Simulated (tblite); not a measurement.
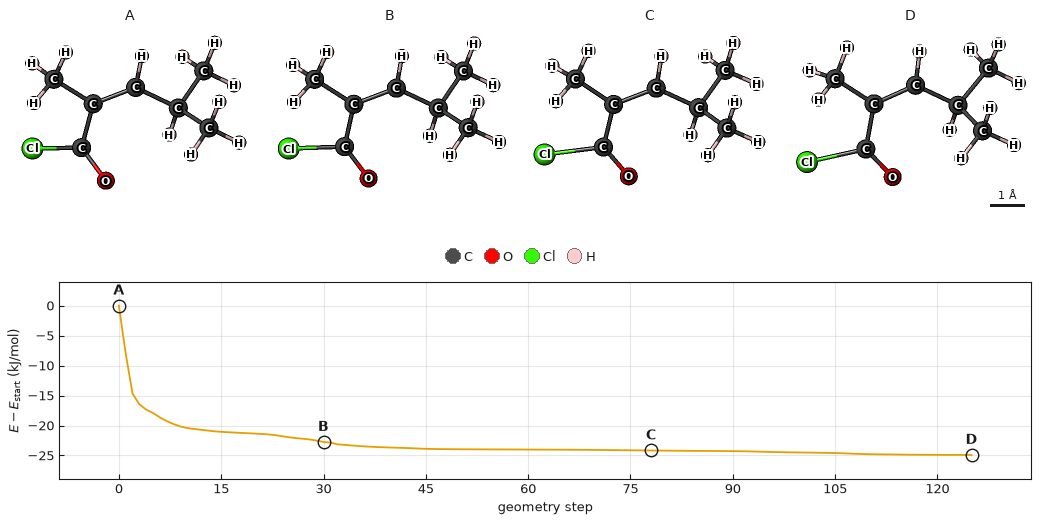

Frames of a relaxation of C$_{7}$H$_{11}$ClO, marked on the history of the run. The picture is a ball-and-stick view, seen face on.

These are results of GFN2-xTB geometry optimisation, gas phase in tblite 0.8.0, not measurements. 

What happens along the run?

Answer. The energy falls by 24.9 kJ/mol in 125 geometry steps. The Cl atom moves most after the best rigid fit: 1.02 Å. By element the largest moves are Cl 1.02 Å, O 0.46 Å, H 0.39 Å, C 0.21 Å. Near-neighbour distances that change, for instance: C–C 1.502 → 1.459 Å, C–C 1.526 → 1.492 Å, C–O 1.222 → 1.191 Å, C–Cl 1.758 → 1.784 Å. Bond angles that change, for instance: C–C–O 118.8° → 128.9°, O–C–Cl 124.0° → 117.7°, C–C–Cl 117.2° → 113.4°. Among other motions, groups turn about C–C by about 30°. The run took 0.89 s on 1 thread of Arm Neoverse V2 (shared host). From step 0 to 30: the O atom moves most (0.37 Å), energy −22.8 kJ/mol. From step 30 to 78: the Cl atom moves most (0.39 Å), energy −1.42 kJ/mol. From step 78 to 125: the Cl atom moves most (0.38 Å), energy −0.74 kJ/mol.

| step | E − E(0), kJ/mol |
| --- | --- |
| 0 | 0.00 |
| 1 | -7.99 |
| 2 | -14.66 |
| 3 | -16.46 |
| 4 | -17.35 |
| 5 | -17.91 |
| 6 | -18.64 |
| 7 | -19.25 |
| 8 | -19.75 |
| 9 | -20.16 |
| 10 | -20.42 |
| 16 | -21.12 |
| 22 | -21.50 |
| 28 | -22.33 |
| 34 | -23.32 |
| 40 | -23.68 |
| 46 | -23.92 |
| 52 | -23.98 |
| 58 | -24.00 |
| 64 | -24.03 |
| 71 | -24.09 |
| 77 | -24.16 |
| 83 | -24.22 |
| 89 | -24.27 |
| 95 | -24.40 |
| 101 | -24.52 |
| 107 | -24.67 |
| 113 | -24.83 |
| 119 | -24.89 |
| 125 | -24.91 |
